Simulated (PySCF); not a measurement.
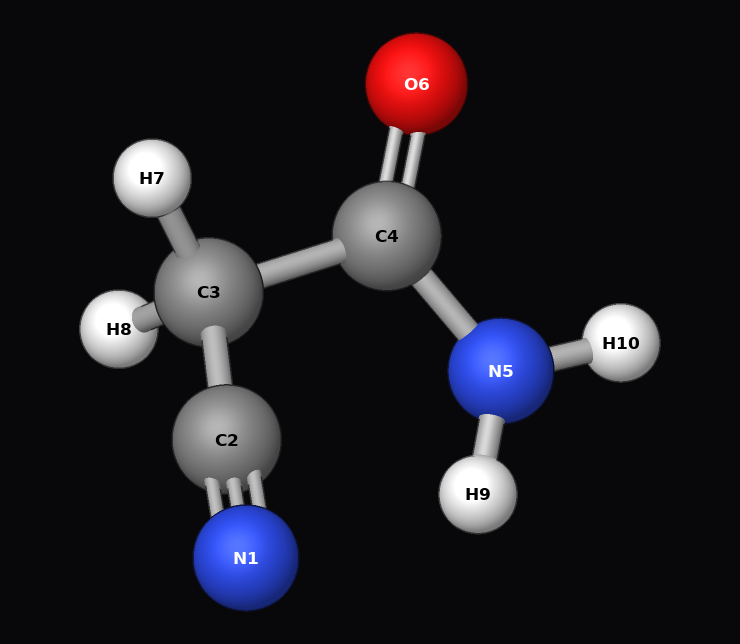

The questions are on isotropic NMR shieldings of the C atoms. Geometry: an end point of a reaction path computed with GFN2-xTB. Properties computed with GIAO PBE0/pcSseg-1 NMR shielding, non-relativistic, gas phase (PySCF 2.14.0).

List the isotropic NMR shieldings of the C atoms.

```
atom  σ (ppm)
  C2     65.3
  C3    161.9
  C4     23.8
```

Time and hardware: the PBE0/pcSseg-1 NMR shielding run behind this (10 atoms in its input) took 18 s (wall time) on one thread (processor not recorded).
